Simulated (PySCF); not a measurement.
## Electronic structure of C4H4N2 in real space

```yaml
atoms:
  - { symbol: N, position_ang: [-2.3812, 1.4173, 0.0052] }
  - { symbol: C, position_ang: [-1.6598, 0.5416, 0.1421] }
  - { symbol: C, position_ang: [-0.7193, -0.5406, 0.2992] }
  - { symbol: C, position_ang: [0.5316, -0.2683, -0.5198] }
  - { symbol: C, position_ang: [1.6244, 0.5223, 0.0185] }
  - { symbol: N, position_ang: [1.8525, -0.7093, 0.0275] }
  - { symbol: H, position_ang: [-0.4629, -0.6339, 1.3588] }
  - { symbol: H, position_ang: [-1.1909, -1.4719, -0.0275] }
  - { symbol: H, position_ang: [0.4019, -0.3316, -1.5952] }
  - { symbol: H, position_ang: [2.0127, 1.4792, 0.2686] }
```

Geometry: GFN2-xTB.

These are results of PBE0/pcSseg-1, SCF density, gas phase, non-relativistic in PySCF 2.14.0, not measurements.

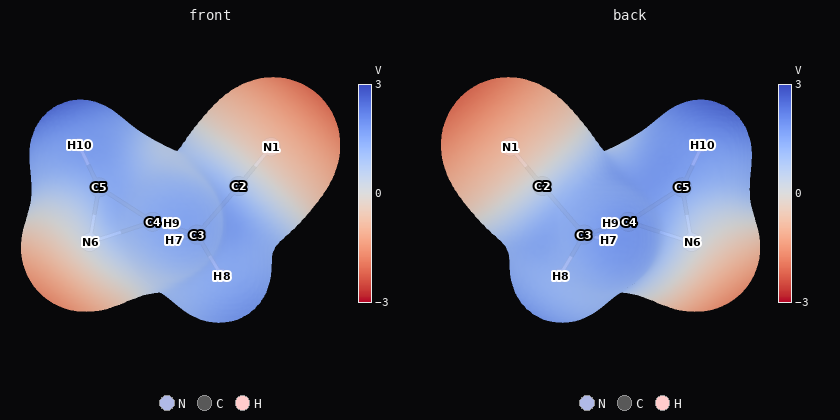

Figure 1. The electrostatic potential painted on the density surface at 0.004 e/bohr³, seen from the front and from behind; red is negative and blue positive.

**Describe the electrostatic potential map.**

The most negative region (about −2.0 V, or −46 kcal/mol for a unit charge) lies over N1, the most positive (about +2.5 V, or +58 kcal/mol for a unit charge) over H10. N1 is a likely acceptor of a hydrogen bond.

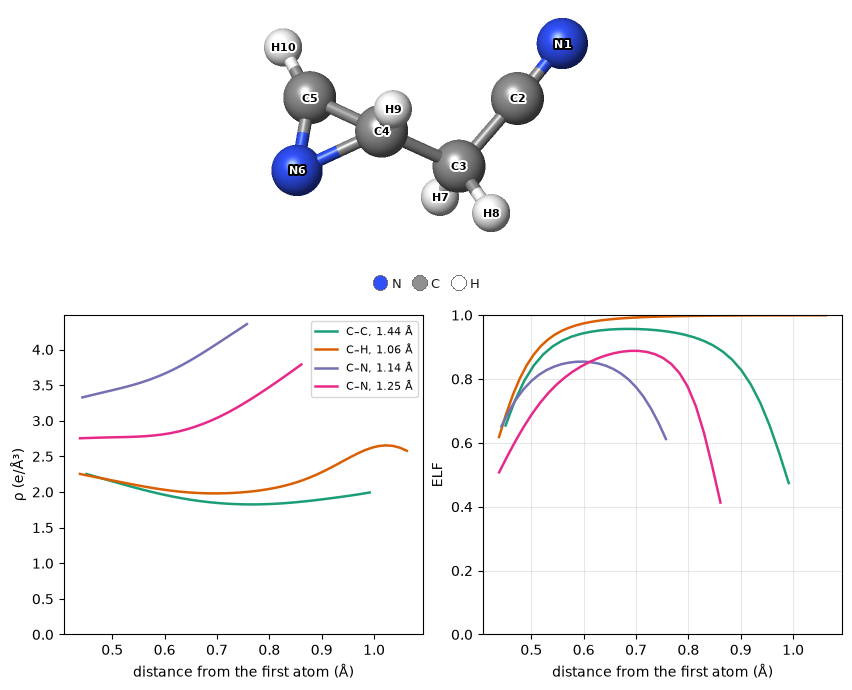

Figure 2. Total electron density and ELF along straight lines between neighbouring atoms. The curves leave out the atomic cores. The structure is drawn too.

**Compare the contacts.**

C–C (1.44 Å): the density is about 1.8 e/Å³ at the midpoint; the ELF peaks at about 0.95 between the atoms: localised, covalent bonding.
C–H (1.06 Å): ρ at the midpoint is about 2.1 e/Å³; the ELF climbs to about 1 towards the hydrogen, as it does in any bond to H: an ordinary covalent bond to hydrogen.
C–N (1.14 Å): ρ at the midpoint is about 3.6 e/Å³; the ELF peaks at about 0.85 between the atoms (a multiple bond).
C–N (1.25 Å): the density is about 2.8 e/Å³ at the midpoint; the ELF peaks at about 0.90 between the atoms; a short, multiple covalent bond.

The PBE0/pcSseg-1 NMR shielding run behind this (10 atoms in its input) needed 17 s of wall time on one thread of Arm Neoverse V1, with a peak memory of 0.54 GiB. The host was shared with other jobs.
